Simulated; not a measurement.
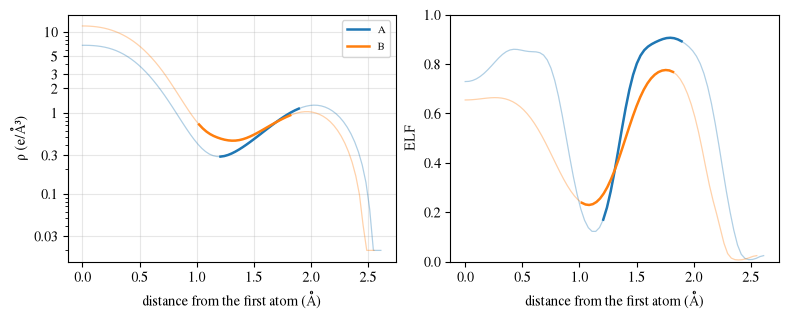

The picture shows: Ca$_{2}$PtS$_{3}$. Valence pseudo-density and electron localisation function along straight lines between neighbouring atoms. Thin, pale parts lie inside the atomic spheres.

Space group R-3m; a cell that goes back to a database of computed crystals (as listed there, or changed since), not necessarily the ambient phase; started from the Mg2SiNi3-166 prototype, which need not be the ambient phase.

Method: DFT, r2SCAN+rVV10, plane waves, PAW.

The density is the valence pseudo-density of a PAW calculation; it isn't the true density close to the nuclei.

> Which curve belongs to which contact (Ca–S and Pt–S)? The first atom named is at distance zero.

Curve A: Ca–S (2.61 Å): ρ at the midpoint is about 0.31 e/Å³; the ELF peaks at about 0.90 in the valence shell of S, 0.8 Å from its nucleus, and is about 0.35 at the midpoint; a largely ionic contact. Curve B: Pt–S (2.55 Å): the density is about 0.46 e/Å³ at the midpoint; the ELF peaks at about 0.80 in the valence shell of S, 0.8 Å from its nucleus, and drops to about 0.25 between the two atoms.

Run time: the r2SCAN+rVV10 relaxation behind this (6 atoms in its input) took 71 s (wall time) on 2 threads of Arm Neoverse V2, with a peak memory of 0.91 GiB. The command was `dft run input.yaml --threads 2 --pin off --max-ram 2211MiB --backend cpu --events-out ev --progress --plain --runs-dir out`. The host was shared, and the program was a development build.
